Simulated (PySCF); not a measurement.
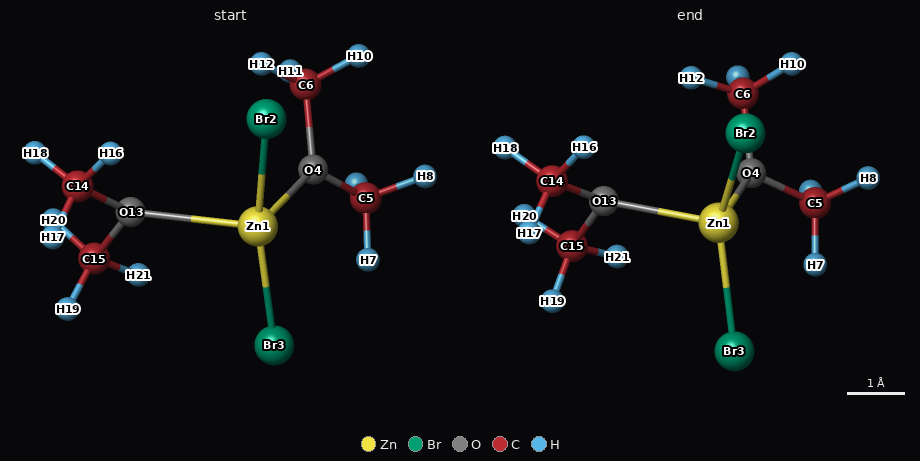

The structure of C$_{4}$H$_{12}$Br$_{2}$O$_{2}$Zn before (left) and after (right) a relaxation, at one scale.

A ball-and-stick model, seen at a tilt.

The start comes from GFN2-xTB. Its atoms were then displaced at random by about 0.03 Å.

The calculation used PySCF, PBE0-D3(BJ)/def2-SVP geometry optimisation, gas phase. 

> Describe what moved and what it gained.

The relaxation stopped without meeting its thresholds, so the last structure isn't shown to be converged. After 40 geometry steps the energy has fallen by 0.875 eV. An H atom moves most after the best rigid fit: 0.59 Å. Largest moves by element: H 0.59 Å, Br 0.44 Å, C 0.43 Å, O 0.40 Å, Zn 0.14 Å. Near-neighbour distances that change, for instance: O–Zn 2.356 → 2.111 Å, O–Zn 2.315 → 2.116 Å, C–O 1.521 → 1.413 Å, C–H 1.038 → 1.103 Å. Bond angles that change, for instance: Br–Zn–Br 162.1° → 139.8°, O–Zn–O 99.7° → 88.7°, Zn–O–C 129.6° → 118.5°.

Run time: the PBE0-D3(BJ)/def2-SVP geometry optimisation behind this (21 atoms in its input) lasted 12 min of wall time on 2 threads of Intel Xeon 6975P-C, with a peak memory of 1.8 GiB. The host was shared with other jobs, which can slow a run.
